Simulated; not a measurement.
Geometry relaxation, with input and output: SnO (part 1 of 2)

System: SnO (P6₃/mmc, 4 atoms in the cell).
Method: DFT, PBE, dispersion d3bj, plane waves, PAW, no spin polarisation.

The structure was made by a generator, so it may or may not be a known phase. Figures and captions count atoms from 1; the log counts them from 0 in places.

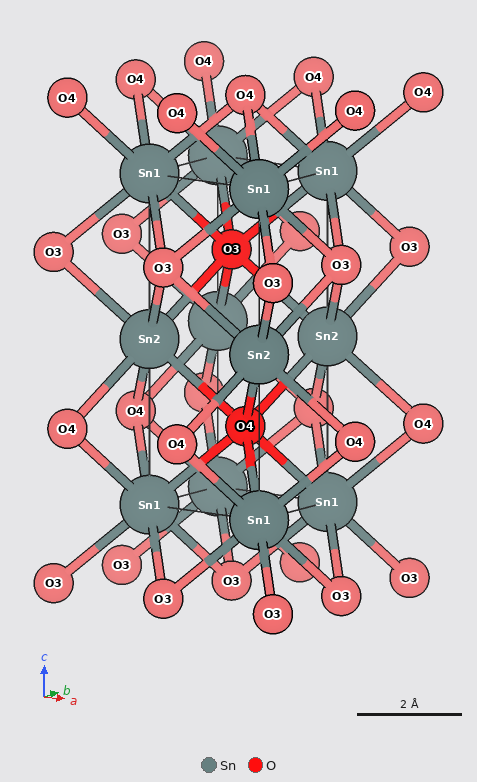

Fig. 1: The starting structure (ball-and-stick view of the cell of the calculation, seen slightly off an axis; neighbours outside the cell are drawn fainter; atoms are numbered from 1 in the order of the input). Near neighbours in the crystal (not all of them lie inside the picture): Sn has 6 O at 2.57 Å; O has 6 Sn at 2.57 Å.

### Results in brief

```csv
quantity,value
outcome,converged
space group (tolerance 0.01 Å),P6₃/mmc (194)
electrons treated,40
free energy,−13182.2978 eV
Fermi energy,11.019 eV
gap on the k-point mesh,none (metallic)
pressure,−0.01 GPa
final volume,64.99 Å³
largest force (length of the vector) at the end,under 0.001 eV/Å
final cell,"a = 3.409 Å, b = 3.409 Å, c = 6.457 Å, α = 90.00°, β = 90.00°, γ = 120.00°"
hardware,"1 thread of Arm Neoverse N1, 24 GiB of memory available, shared host"
wall time,3.5 min
peak memory,0.51 GiB
```

### Remarks

Settings chosen away from the usual ones: hamiltonian.dispersion set to d3bj; scf.n_extra_bands set to 4.

### Input
```yaml
crystal:
  lattice:
    - [3.4704348908, 0.0, 0.0]
    - [-1.7352174454, 3.0054847776, 0.0]
    - [0.0, 0.0, 6.4398868621]
  atoms:
    - { symbol: Sn, position: [0.0, 0.0, 0.0] }
    - { symbol: Sn, position: [0.0, 0.0, 0.5] }
    - { symbol: O, position: [0.3333333333, 0.6666666667, 0.75] }
    - { symbol: O, position: [0.6666666667, 0.3333333333, 0.25] }
basis:
  ecutwfc: 420
kpoints:
  mp_grid: { grid: [18, 18, 8] }
hamiltonian:
  xc: pbe
  dispersion: d3bj
scf:
  occupations: { method: gaussian, width: 0.1 }
  n_extra_bands: 4
output:
  forces: true
  eigenvalues: true
  stress: true
relax:
  adjacent_minimum: "off"
  f_tol: 0.01
  max_steps: 80
  cell: { stress_tol: 0.05 }
```

Run as:
```bash
dft run input.yaml --threads 1 --pin off --max-ram 2048MiB --backend cpu --events-out ev --progress --plain --runs-dir out
```

### What the program printed
```
scf.n_extra_bands = 4 over 20 filled bands (N_el = 40.0): the run solves 24 bands
Engine: dft, aarch64-unknown-linux-gnu
Pseudopotentials: kind: paw
Pseudopotential: Sn, paw, valence charge 14, recommended cutoff 420 eV (normal), Sn.paw
Pseudopotential: O, paw, valence charge 6, recommended cutoff 420 eV (normal), O.paw
Functional definition: PBE
  parameter kappa = 0.804
  parameter beta = 0.06672455060314922
  exchange = pbe_x(kappa = kappa, mu = beta*pi^2/3)
  correlation = pbe_c(beta = beta)
Crystal: 4 atoms, lattice volume = 67.170 Å³
Basis set: ecut = 420 eV, 1323 PW (Γ), exchange–correlation on 48×48×90 points (8 copies of the dense FFT grid, shifted against one another)
Bands: 24, of which v1, the nominal top of the filled ones, is band 20 counted from 1 (19 counted from 0)
Symmetry: 24 space group operations
Space group: P63/mmc (ITA 194), of the structure as read, at distance tolerance 4.1e-5 Å
k-points: 185 of 2592
Non-local potential: Sn, projectors of the file, l = 0: 2, l = 1: 2, l = 2: 2, l = 3: 2
Non-local potential: O, projectors of the file, l = 0: 2, l = 1: 2, l = 2: 1
PAW form: soft (Blöchl's): semilocal exchange-correlation on the pseudo side does not see the compensation charge
PAW one-centre angular grid: Sn, 590 points (default); XC on 64 Gauss nodes
PAW one-centre angular grid: O, 110 points (default); XC on 64 Gauss nodes
Initial density: superposition of atomic densities (neutral atoms: chi_scale 0, normalization atom), corrected by the library's trained network
Initial wavefunctions: pseudopotential atomic-orbital guess
Functional: x = pbe(κ = 0.804, μ = 0.2195149727645171), c = pbe(β = 0.06672455060314922)
SCF iter   1: F=—  HF=-13182.281001 eV  |F-HF|=—  |Δ(HF+E_count)|=         —  Δρ=2.02e-3  dr2=1.58e-3  ethr=1.77e-3  ⟨swp⟩=5.9  Hψ=20250  notcnv=0
preconditioner: auto → Kerker (q_TF=auto, 2.502 Å⁻¹)  [metal: Δε(μ)=0.053 eV  Ē_g=17.267 eV  σ=0.100 eV  W_gap=0.29  n_scr=22 (ndim 8)  ℏωp=28.7 eV  f_vac=0.004  D(μ)=0.35/eV (n_scr^D=0)]
SCF iter   2: F=—  HF=-13182.280399 eV  |F-HF|=—  |Δ(HF+E_count)|=   6.02e-4  Δρ=9.20e-4  dr2=4.08e-4  ethr=3.94e-6  ⟨swp⟩=2.0  Hψ=9125  notcnv=0
SCF iter   3: F=—  HF=-13182.280707 eV  |F-HF|=—  |Δ(HF+E_count)|=   3.09e-4  Δρ=4.20e-4  dr2=8.00e-5  ethr=1.02e-6  ⟨swp⟩=2.0  Hψ=8141  notcnv=0
SCF iter   4: F=—  HF=-13182.280745 eV  |F-HF|=—  |Δ(HF+E_count)|=   3.79e-5  Δρ=1.91e-4  dr2=2.14e-5  ethr=2.00e-7  ⟨swp⟩=2.5  Hψ=8239  notcnv=0
SCF iter   5: F=—  HF=-13182.280750 eV  |F-HF|=—  |Δ(HF+E_count)|=   4.88e-6  Δρ=5.60e-5  dr2=1.61e-6  ethr=5.36e-8  ⟨swp⟩=2.0  Hψ=8137  notcnv=0
SCF iter   6: F=—  HF=-13182.280750 eV  |F-HF|=—  |Δ(HF+E_count)|=   1.44e-7  Δρ=1.73e-5  dr2=1.51e-7  ethr=4.03e-9  ⟨swp⟩=2.0  Hψ=7937  notcnv=0
SCF iter   7: F=-13182.280750 eV  HF=-13182.280750 eV  |F-HF|=1.65e-9  |Δ(HF+E_count)|=   4.67e-9  Δρ=2.12e-6  dr2=4.27e-9  ethr=2.50e-10  ⟨swp⟩=5.0  Hψ=14997  notcnv=0
SCF 1 converged in 7 iterations: F = -13182.280750 eV  dr2 = 4.27e-9
  greatest PAW one-centre occupation: 0.993 electrons in one spin orbital (limit 2), on the Sn atom at site 1 (counted from 0), in its partial waves of l = 2
relax step   1: F+E_penalty+E_count = -13182.28075007 eV  Δ(F+E_penalty+E_count) = +0.000e0 eV  max|allowed force component| = 1.758e-16 eV/Å  Δτ_max = 0.0000 Å  P = -2.455 GPa  Ω = 67.170 Å³  (7 SCF iters, dr2 threshold 1.00e-7 eV, accepted)
Crystal: 4 atoms, lattice volume = 63.484 Å³
Basis set: ecut = 420 eV, 1221 PW (Γ), exchange–correlation on 48×48×90 points (8 copies of the dense FFT grid, shifted against one another)
Initial density: handed on by an earlier stage of this run
Initial wavefunctions: those handed on with the density
iter 1 solved again at ethr=7.67e-6 eV; its pass at ethr=3.10e-3 eV (dr2=3.07e-3 eV) is discarded
SCF iter   1: F=—  HF=-13182.289196 eV  |F-HF|=—  |Δ(HF+E_count)|=         —  Δρ=2.02e-3  dr2=2.79e-3  ethr=7.67e-6  ⟨swp⟩=2.0  Hψ=25555  notcnv=0
preconditioner: auto → Kerker (q_TF=auto, 2.526 Å⁻¹)  [metal: Δε(μ)=0.014 eV  Ē_g=17.538 eV  σ=0.100 eV  W_gap=0.08  n_scr=22 (ndim 8)  ℏωp=29.5 eV  f_vac=0.000  D(μ)=0.23/eV (n_scr^D=0)]
SCF iter   2: F=—  HF=-13182.288800 eV  |F-HF|=—  |Δ(HF+E_count)|=   3.96e-4  Δρ=1.22e-3  dr2=1.40e-3  ethr=6.97e-6  ⟨swp⟩=1.0  Hψ=4440  notcnv=0
SCF iter   3: F=—  HF=-13182.288435 eV  |F-HF|=—  |Δ(HF+E_count)|=   3.65e-4  Δρ=3.01e-4  dr2=9.66e-5  ethr=3.51e-6  ⟨swp⟩=2.6  Hψ=7450  notcnv=0
SCF iter   4: F=—  HF=-13182.288461 eV  |F-HF|=—  |Δ(HF+E_count)|=   2.57e-5  Δρ=9.40e-5  dr2=6.25e-6  ethr=2.41e-7  ⟨swp⟩=2.9  Hψ=8137  notcnv=0
SCF iter   5: F=—  HF=-13182.288466 eV  |F-HF|=—  |Δ(HF+E_count)|=   4.75e-6  Δρ=3.05e-5  dr2=6.49e-7  ethr=1.56e-8  ⟨swp⟩=3.0  Hψ=8591  notcnv=0
SCF iter   6: F=-13182.288467 eV  HF=-13182.288466 eV  |F-HF|=3.96e-8  |Δ(HF+E_count)|=   6.64e-7  Δρ=8.70e-6  dr2=5.30e-8  ethr=1.00e-9  ⟨swp⟩=5.9  Hψ=17940  notcnv=0
SCF 2 converged in 6 iterations: F = -13182.288467 eV  dr2 = 5.30e-8
relax step   2: F+E_penalty+E_count = -13182.28846652 eV  Δ(F+E_penalty+E_count) = -7.716e-3 eV  max|allowed force component| = 2.776e-17 eV/Å  Δτ_max = 0.0000 Å  P = +2.994 GPa  Ω = 63.484 Å³  energy of the carried Pulay correction = +8.758e-3 eV  (6 SCF iters, dr2 threshold 4.00e-7 eV, rejected (line search))
Crystal: 4 atoms, lattice volume = 65.628 Å³
Basis set: ecut = 420 eV, 1305 PW (Γ), exchange–correlation on 48×48×90 points (8 copies of the dense FFT grid, shifted against one another)
iter 1 solved again at ethr=2.80e-6 eV; its pass at ethr=3.10e-3 eV (dr2=1.12e-3 eV) is discarded
SCF iter   1: F=—  HF=-13182.299301 eV  |F-HF|=—  |Δ(HF+E_count)|=         —  Δρ=1.25e-3  dr2=9.71e-4  ethr=2.80e-6  ⟨swp⟩=2.0  Hψ=25833  notcnv=0
preconditioner: auto → Resta (q_TF=auto, 2.512 Å⁻¹)  ε∞=3.8  [insulator: Δε(μ)=0.100 eV  Ē_g=17.363 eV  σ=0.100 eV  W_gap=0.51  n_scr=22 (ndim 8)  ℏωp=29.0 eV  f_vac=0.003  D(μ)=0.30/eV (n_scr^D=0)  ε∞_Penn≈3.8]
SCF iter   2: F=—  HF=-13182.299126 eV  |F-HF|=—  |Δ(HF+E_count)|=   1.76e-4  Δρ=6.34e-4  dr2=3.44e-4  ethr=2.43e-6  ⟨swp⟩=1.4  Hψ=5368  notcnv=0
preconditioner: auto → Kerker (q_TF=auto, 2.512 Å⁻¹)  [metal: Δε(μ)=0.098 eV  Ē_g=17.368 eV  σ=0.100 eV  W_gap=0.50  n_scr=22 (ndim 8)  ℏωp=29.0 eV  f_vac=0.003  D(μ)=0.30/eV (n_scr^D=0)]
SCF iter   3: F=—  HF=-13182.299069 eV  |F-HF|=—  |Δ(HF+E_count)|=   5.68e-5  Δρ=2.55e-4  dr2=4.84e-5  ethr=8.61e-7  ⟨swp⟩=2.4  Hψ=6272  notcnv=0
SCF iter   4: F=—  HF=-13182.299086 eV  |F-HF|=—  |Δ(HF+E_count)|=   1.67e-5  Δρ=8.46e-5  dr2=5.07e-6  ethr=1.21e-7  ⟨swp⟩=2.3  Hψ=5837  notcnv=0
SCF iter   5: F=—  HF=-13182.299089 eV  |F-HF|=—  |Δ(HF+E_count)|=   3.82e-6  Δρ=2.55e-5  dr2=6.00e-7  ethr=1.27e-8  ⟨swp⟩=2.1  Hψ=5921  notcnv=0
SCF iter   6: F=—  HF=-13182.299090 eV  |F-HF|=—  |Δ(HF+E_count)|=   2.11e-7  Δρ=7.68e-6  dr2=3.43e-8  ethr=1.50e-9  ⟨swp⟩=3.0  Hψ=8496  notcnv=0
SCF iter   7: F=—  HF=-13182.299090 eV  |F-HF|=—  |Δ(HF+E_count)|=   5.13e-8  Δρ=1.28e-6  dr2=1.10e-9  ethr=8.58e-11  ⟨swp⟩=2.0  Hψ=6137  notcnv=0
SCF iter   8: F=—  HF=-13182.299090 eV  |F-HF|=—  |Δ(HF+E_count)|=  4.69e-10  Δρ=2.45e-7  dr2=5.72e-11  ethr=2.75e-12  ⟨swp⟩=2.0  Hψ=5977  notcnv=0
SCF iter   9: F=-13182.299090 eV  HF=-13182.299090 eV  |F-HF|=0.00e0  |Δ(HF+E_count)|=  3.64e-12  Δρ=6.51e-8  dr2=3.77e-12  ethr=1.00e-12  ⟨swp⟩=5.0  Hψ=14918  notcnv=0
SCF 3 converged in 9 iterations: F = -13182.299090 eV  dr2 = 3.77e-12
  greatest PAW one-centre occupation: 0.993 electrons in one spin orbital (limit 2), on the Sn atom at site 0 (counted from 0), in its partial waves of l = 2
relax step   3: F+E_penalty+E_count = -13182.29908965 eV  Δ(F+E_penalty+E_count) = -1.834e-2 eV  max|allowed force component| = 4.441e-16 eV/Å  Δτ_max = 0.0000 Å  P = -0.502 GPa  Ω = 65.628 Å³  energy of the carried Pulay correction = +3.613e-3 eV  (9 SCF iters, accepted)
Crystal: 4 atoms, lattice volume = 65.079 Å³
iter 1 solved again at ethr=1.43e-6 eV; its pass at ethr=3.10e-3 eV (dr2=5.71e-4 eV) is discarded
SCF iter   1: F=—  HF=-13182.301781 eV  |F-HF|=—  |Δ(HF+E_count)|=         —  Δρ=6.84e-4  dr2=4.14e-4  ethr=1.43e-6  ⟨swp⟩=2.9  Hψ=26105  notcnv=0
preconditioner: auto → Kerker (q_TF=auto, 2.516 Å⁻¹)  [metal: Δε(μ)=0.059 eV  Ē_g=17.403 eV  σ=0.100 eV  W_gap=0.32  n_scr=22 (ndim 8)  ℏωp=29.1 eV  f_vac=0.002  D(μ)=0.24/eV (n_scr^D=0)]
SCF iter   2: F=—  HF=-13182.301720 eV  |F-HF|=—  |Δ(HF+E_count)|=   6.06e-5  Δρ=4.40e-4  dr2=1.98e-4  ethr=1.03e-6  ⟨swp⟩=1.0  Hψ=4440  notcnv=0
SCF iter   3: F=—  HF=-13182.301673 eV  |F-HF|=—  |Δ(HF+E_count)|=   4.75e-5  Δρ=8.00e-5  dr2=4.66e-6  ethr=4.94e-7  ⟨swp⟩=2.2  Hψ=6144  notcnv=0
iter 4 did not close the SCF: its close was put off for the readings that it lacked (scf_convergence_deferred on its scf_iter line)
SCF iter   4: F=-13182.301674 eV  HF=-13182.301674 eV  |F-HF|=9.64e-8  |Δ(HF+E_count)|=   5.55e-7  Δρ=2.10e-5  dr2=3.03e-7  ethr=1.16e-8  ⟨swp⟩=2.5  Hψ=7612  notcnv=0
iter 5 did not close the SCF: its close was put off for the readings that it lacked (scf_convergence_deferred on its scf_iter line)
SCF iter   5: F=-13182.301674 eV  HF=-13182.301674 eV  |F-HF|=1.13e-8  |Δ(HF+E_count)|=   1.21e-7  Δρ=6.43e-6  dr2=3.02e-8  ethr=7.57e-10  ⟨swp⟩=2.4  Hψ=7993  notcnv=0
SCF iter   6: F=-13182.301674 eV  HF=-13182.301674 eV  |F-HF|=1.50e-9  |Δ(HF+E_count)|=   1.53e-8  Δρ=2.19e-6  dr2=3.21e-9  ethr=7.54e-11  ⟨swp⟩=2.3  Hψ=14762  notcnv=0
SCF 4 converged in 6 iterations: F = -13182.301674 eV  dr2 = 3.21e-9
relax step   4: F+E_penalty+E_count = -13182.30167369 eV  Δ(F+E_penalty+E_count) = -2.584e-3 eV  max|allowed force component| = 1.480e-16 eV/Å  Δτ_max = 0.0000 Å  P = -0.014 GPa  Ω = 65.079 Å³  energy of the carried Pulay correction = +4.932e-3 eV  (6 SCF iters, dr2 threshold 4.00e-7 eV, accepted)
Crystal: 4 atoms, lattice volume = 65.097 Å³
iter 1 solved again at ethr=1.41e-8 eV; its pass at ethr=3.10e-3 eV (dr2=5.65e-6 eV) is discarded
SCF iter   1: F=—  HF=-13182.301630 eV  |F-HF|=—  |Δ(HF+E_count)|=         —  Δρ=8.84e-5  dr2=6.27e-6  ethr=1.41e-8  ⟨swp⟩=3.0  Hψ=24888  notcnv=0
preconditioner: auto → Kerker (q_TF=auto, 2.516 Å⁻¹)  [metal: Δε(μ)=0.046 eV  Ē_g=17.403 eV  σ=0.100 eV  W_gap=0.25  n_scr=22 (ndim 8)  ℏωp=29.1 eV  f_vac=0.002  D(μ)=0.25/eV (n_scr^D=0)]
SCF iter   2: F=—  HF=-13182.301646 eV  |F-HF|=—  |Δ(HF+E_count)|=   1.53e-5  Δρ=5.47e-5  dr2=2.78e-6  ethr=1.41e-8  ⟨swp⟩=1.0  Hψ=4440  notcnv=0
SCF iter   3: F=—  HF=-13182.301645 eV  |F-HF|=—  |Δ(HF+E_count)|=   8.58e-7  Δρ=1.01e-5  dr2=1.11e-7  ethr=6.94e-9  ⟨swp⟩=2.4  Hψ=6234  notcnv=0
iter 4 did not close the SCF: its close was put off for the readings that it lacked (scf_convergence_deferred on its scf_iter line)
SCF iter   4: F=-13182.301645 eV  HF=-13182.301645 eV  |F-HF|=3.00e-9  |Δ(HF+E_count)|=   1.97e-8  Δρ=3.30e-6  dr2=6.30e-9  ethr=2.79e-10  ⟨swp⟩=2.6  Hψ=7422  notcnv=0
iter 5 did not close the SCF: its close was put off for the readings that it lacked (scf_convergence_deferred on its scf_iter line)
SCF iter   5: F=-13182.301645 eV  HF=-13182.301645 eV  |F-HF|=3.40e-10  |Δ(HF+E_count)|=   3.31e-9  Δρ=1.07e-6  dr2=6.09e-10  ethr=1.57e-11  ⟨swp⟩=2.4  Hψ=8036  notcnv=0
SCF iter   6: F=-13182.301645 eV  HF=-13182.301645 eV  |F-HF|=1.82e-11  |Δ(HF+E_count)|=  4.87e-10  Δρ=2.22e-7  dr2=2.05e-11  ethr=1.52e-12  ⟨swp⟩=2.0  Hψ=14811  notcnv=0
SCF 5 converged in 6 iterations: F = -13182.301645 eV  dr2 = 2.05e-11
relax step   5: F+E_penalty+E_count = -13182.30164481 eV  Δ(F+E_penalty+E_count) = +2.888e-5 eV  max|allowed force component| = 4.441e-16 eV/Å  Δτ_max = 0.0000 Å  P = +0.008 GPa  Ω = 65.097 Å³  energy of the carried Pulay correction = +4.887e-3 eV  (6 SCF iters, dr2 threshold 1.38e-8 eV, accepted)
Initial wavefunctions: pseudopotential atomic-orbital guess (no wavefunctions were taken with the density)
iter 1 solved again at ethr=2.25e-7 eV; its pass at ethr=3.10e-3 eV (dr2=9.00e-5 eV) is discarded
SCF iter   1: F=—  HF=-13182.297656 eV  |F-HF|=—  |Δ(HF+E_count)|=         —  Δρ=1.87e-4  dr2=3.62e-6  ethr=2.25e-7  ⟨swp⟩=2.3  Hψ=29971  notcnv=0
SCF iter   2: F=—  HF=-13182.297677 eV  |F-HF|=—  |Δ(HF+E_count)|=   2.17e-5  Δρ=9.03e-5  dr2=6.39e-7  ethr=9.05e-9  ⟨swp⟩=2.0  Hψ=6250  notcnv=0
SCF iter   3: F=—  HF=-13182.297679 eV  |F-HF|=—  |Δ(HF+E_count)|=   2.17e-6  Δρ=1.78e-5  dr2=4.11e-8  ethr=1.60e-9  ⟨swp⟩=2.0  Hψ=6290  notcnv=0
SCF iter   4: F=—  HF=-13182.297680 eV  |F-HF|=—  |Δ(HF+E_count)|=   8.96e-8  Δρ=9.11e-7  dr2=5.90e-10  ethr=1.03e-10  ⟨swp⟩=2.0  Hψ=6287  notcnv=0
SCF iter   5: F=—  HF=-13182.297680 eV  |F-HF|=—  |Δ(HF+E_count)|=  9.46e-11  Δρ=2.66e-7  dr2=6.71e-11  ethr=1.48e-12  ⟨swp⟩=2.6  Hψ=8324  notcnv=0
SCF iter   6: F=-13182.297680 eV  HF=-13182.297680 eV  |F-HF|=7.28e-12  |Δ(HF+E_count)|=  1.82e-11  Δρ=9.92e-8  dr2=6.49e-12  ethr=1.00e-12  ⟨swp⟩=5.0  Hψ=15799  notcnv=0
SCF 6 converged in 6 iterations: F = -13182.297680 eV  dr2 = 6.49e-12
relax step   6: F+E_penalty+E_count = -13182.29767952 eV  Δ(F+E_penalty+E_count) = +3.965e-3 eV  max|allowed force component| = 3.701e-16 eV/Å  Δτ_max = 0.0000 Å  P = -0.103 GPa  Ω = 65.097 Å³  stress off target by 1.32e-1 GPa  SCF on the basis re-selected at this cell (its energy is not comparable with the rows above)  (6 SCF iters)
basis re-selected at this cell: Δ(F+E_penalty+E_count) = +3.965e-3 eV, ΔP = -0.111 GPa vs the last step (what re-selecting the basis moved, of the pressure what is left beyond the Pulay correction that the steps carried, after the strain that the cell walked since its last selection, with what the two solves' SCF thresholds leave and, on support functions, any second-order correction that the steps lacked; it is no measure of the basis error at this ecutwfc). This SCF's stress stands 1.32e-1 GPa from its target on what of the cell is left free (relax.cell.stress_tol is 5.00e-2 GPa) and its largest allowed force component is 3.70e-16 eV/Å (relax.f_tol is 1.00e-2 eV/Å): not within both, so this SCF does not close the relaxation
```
